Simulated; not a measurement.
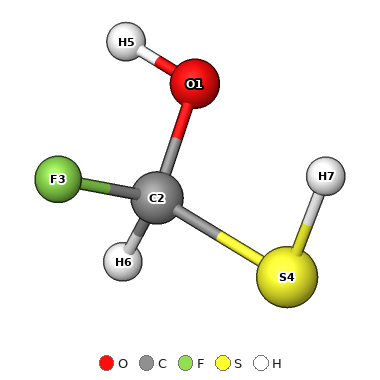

The system is CH₃FOS (SMILES OC(F)S) with the probe Br-; the picture shows it without the atoms that are moved over the map. 
- The probe is moved over a plane parallel to the molecule's main plane, 3.68 Å above it.
- The first coordinate is: x of the probe's Br atom; the second: y of the probe's Br atom.
- Nothing is relaxed (molecule and probe rigid).
- The scan uses an 11 × 11 grid.
- Points are written as (first, second).
- Energies: cm⁻¹, counted from molecule and probe far apart, each relaxed in its own basis (no counterpoise correction).
- The calculation used RHF/def2-SVPD.

Range: x of the probe's Br atom from −2.85 to 2.85 Å; y of the probe's Br atom from −2.85 to 2.85 Å.

Question: Predict the map.

Answer: The lowest grid point is at (2.28 Å, 1.14 Å) [nearest 1 H at 2.59 Å], −1621 cm⁻¹ from molecule and probe far apart, each relaxed in its own basis (no counterpoise correction). It is the only kind of minimum in the scanned range. The highest grid point, (−1.14 Å, −2.85 Å) [nearest 1 F at 3.98 Å], lies 2543 cm⁻¹ above the lowest. Fitted over the points near the minimum, the curvatures are about 0.042 and 0.14 eV/Å² along the soft and the stiff direction.

```
y of the probe's Br atom ↓, x of the probe's Br atom →  −2.85  −2.28  −1.71  −1.14  −0.57  0.00   0.57   1.14   1.71   2.28   2.85
                                                  2.85   −469   −301   −117     14     24  −101   −310   −517   −653   −694   −649
                                                  2.28   −486   −284    −69     60      8  −239   −583   −887  −1067  −1105  −1021
                                                  1.71   −462   −235     −2    108    −29  −407   −861  −1218  −1418  −1473  −1380
                                                  1.14   −393   −158     66    134    −85  −543  −1009  −1314  −1500  −1621  −1599
                                                  0.57   −275    −52    141    158   −109  −563   −937  −1110  −1260  −1485  −1597
                                                  0.00   −113     96    259    248    −20  −425   −705   −790   −916  −1201  −1408
                                                 −0.57     79    283    438    432    202  −153   −417   −528   −667   −925  −1119
                                                 −1.14    268    472    631    654    484   180    −99   −282   −446   −640   −769
                                                 −1.71    421    616    775    824    717   484    227     15   −157   −303   −391
                                                 −2.28    523    698    844    907    853   697    500    314    158     36    −43
                                                 −2.85    578    728    854    922    907   817    684    544    416    309    232
```

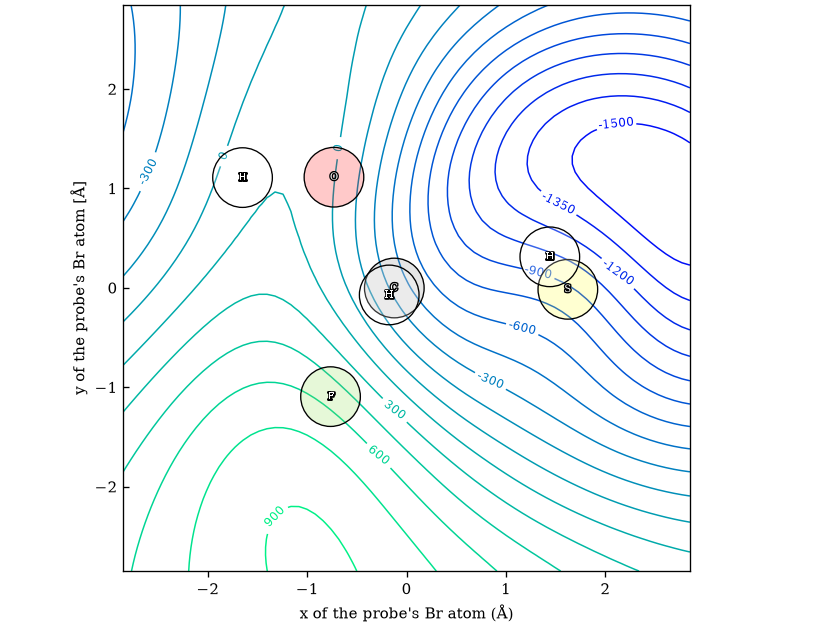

In the figure: contour lines labelled in cm⁻¹, labelled circles for the molecule's atoms, projected on the plane. Between grid points the surface is interpolated.

The whole map (121 points run) took 11 min on 1 thread of Arm Neoverse V2, on a shared host.
